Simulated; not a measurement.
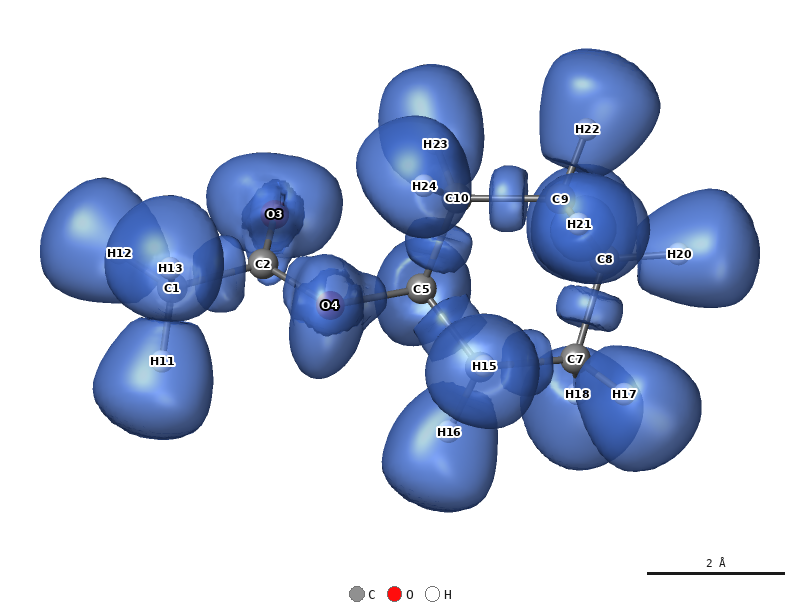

Figure 1: C8H14O2 (SMILES CC(=O)OC1CCCCC1). Isosurface of the electron localisation function at 0.75 (blue), seen across its widest extent. Core shells and regions of very low density are left out.

Geometry: PBE0-D4/def2-TZVP.

All numbers below come from an electronic-structure code, RKS PBE0-D4/def2-TZVPP.

```yaml
atoms:
  - { symbol: C, position_ang: [-0.6334, 1.0713, -3.6601] }
  - { symbol: C, position_ang: [0.0615, 0.3685, -2.5334] }
  - { symbol: O, position_ang: [1.1129, -0.2078, -2.6221] }
  - { symbol: O, position_ang: [-0.6497, 0.4604, -1.4027] }
  - { symbol: C, position_ang: [-0.0991, -0.1773, -0.2379] }
  - { symbol: C, position_ang: [-1.2369, -0.4575, 0.7158] }
  - { symbol: C, position_ang: [-0.7338, -1.2959, 1.8969] }
  - { symbol: C, position_ang: [0.7211, -0.9711, 2.2623] }
  - { symbol: C, position_ang: [1.0527, 0.4741, 1.9225] }
  - { symbol: C, position_ang: [0.9608, 0.7116, 0.4113] }
  - { symbol: H, position_ang: [-1.6183, 0.6291, -3.8217] }
  - { symbol: H, position_ang: [-0.0352, 0.9905, -4.5640] }
  - { symbol: H, position_ang: [-0.7871, 2.1213, -3.4044] }
  - { symbol: H, position_ang: [0.3529, -1.1172, -0.5662] }
  - { symbol: H, position_ang: [-1.6441, 0.4971, 1.0648] }
  - { symbol: H, position_ang: [-2.0456, -0.9712, 0.1915] }
  - { symbol: H, position_ang: [-1.3829, -1.1183, 2.7586] }
  - { symbol: H, position_ang: [-0.8228, -2.3598, 1.6600] }
  - { symbol: H, position_ang: [1.4017, -1.6288, 1.7105] }
  - { symbol: H, position_ang: [0.8964, -1.1720, 3.3221] }
  - { symbol: H, position_ang: [0.3533, 1.1321, 2.4495] }
  - { symbol: H, position_ang: [2.0501, 0.7398, 2.2804] }
  - { symbol: H, position_ang: [1.9230, 0.5266, -0.0706] }
  - { symbol: H, position_ang: [0.6973, 1.7543, 0.2102] }
```

Identify the bonds, lone pairs and shells in this picture.

At this value the surface marks out seven regions between bonded C–C atoms (shared pairs), 14 regions around hydrogen nuclei and two regions on O in which the atom's valence shell and bonds are merged.

Values along some short contacts:
C–O (1.20 Å): the ELF peaks at about 0.85 between the atoms: a multiple bond. C–C (1.50 Å): the ELF peaks at about 0.95 between the atoms; a shared electron pair.

Run time: the PBE0-D4/def2-TZVPP single point behind this (24 atoms in its input) took 2.1 s of wall time on one NVIDIA H100 GPU, with 4 threads of AMD EPYC 7R13. Command: `dft run in.yaml --threads 4 --pin off --events-out ev --progress --plain --max-ram 63488MiB --backend cuda --devices 0, --max-vram 37GiB`. The host and GPU were shared, so the time is rough. The program was a development build.
